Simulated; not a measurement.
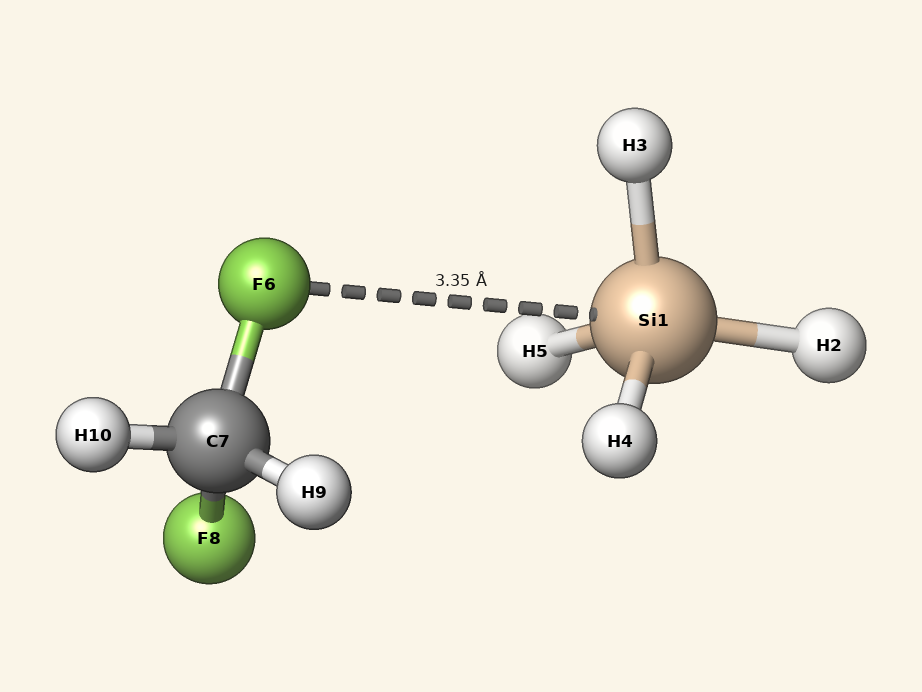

Two molecules or ions; the broken line marks their closest contact (measured against van der Waals radii). The geometry was computed by an optimisation with PBE0-D4/def2-TZVP. Program: an electronic-structure code.

### Which two species are they?

SiH4 and CH2F2 (`FCF.[SiH4]`).

Give the counterpoise-corrected interaction energy (kJ/mol, monomers kept as in the pair) with CCSD(T)/CBS (MP2 limit from def2-TZVPPD and def2-QZVPPD plus CCSD(T) − MP2); RHF/STO-3G; HSE06 (plane-wave form)-D4/def2-TZVPPD; PBE-D4/def2-TZVPPD.

| level | interaction energy (kJ/mol) |
| --- | --- |
| CCSD(T)/CBS (MP2 limit from def2-TZVPPD and def2-QZVPPD plus CCSD(T) − MP2) | −5.2 |
| RHF/STO-3G | +1.9 |
| HSE06 (plane-wave form)-D4/def2-TZVPPD | −5.0 |
| PBE-D4/def2-TZVPPD | −5.4 |

Cost: 9 of the runs behind this (inputs of 5 to 10 atoms) took 0.1 to 1.9 s of wall time each (median 1.1 s), on 4 threads of Intel Xeon Platinum 8581C. The hosts were shared, so the times are rough. The program was a development build.
